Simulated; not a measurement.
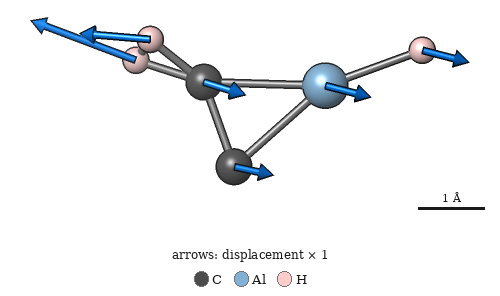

A relaxation of C₂H₃Al. The starting structure is drawn; blue arrows show the displacements, at their true length. The two geometries are superimposed by the best rigid fit.

A ball-and-stick model, seen at a tilt.

Level of theory: RKS PBE-D4/def2-SVP. Set-up: force threshold 0.03 eV/Å; at most 250 steps.

Question: Which element moves most?

Answer: Hydrogen: up to 1.72 Å, against 0.73 Å for aluminium.

Question: What did the optimiser do to the structure, and how much energy did it gain?

Answer: The largest move after the best rigid fit is that of an H atom, 1.72 Å. Largest moves by element: H 1.72 Å, Al 0.73 Å, C 0.70 Å. Near-neighbour distances that change, for instance: C–H 1.089 → 3.489 Å, C–H 1.060 → 2.720 Å, H–H 0.511 → 0.772 Å, C–C 1.367 → 1.288 Å. Bonds break, among them: C–H (1.06 → 2.72 Å), C–H (1.09 → 3.49 Å). Bond angles that change, for instance: C–Al–C 43.3° → 39.7°, C–Al–H 158.3° → 160.9°. Over 15 accepted moves (16 points after the start) the energy falls by 151.6 kcal/mol. Largest force component: 24 eV/Å at the start, 0.025 eV/Å at the end. The line search rejected the trial step at point 9 of the run, counted from 0.

The run behind this (6 atoms in its input) took 12 s of wall time on 2 threads of Arm Neoverse V2. Launch command: `dft run in.yaml --threads 2 --pin off --events-out ev --progress --plain --max-ram 4352MiB`. The host was shared, so the time is rough. The program was a development build.
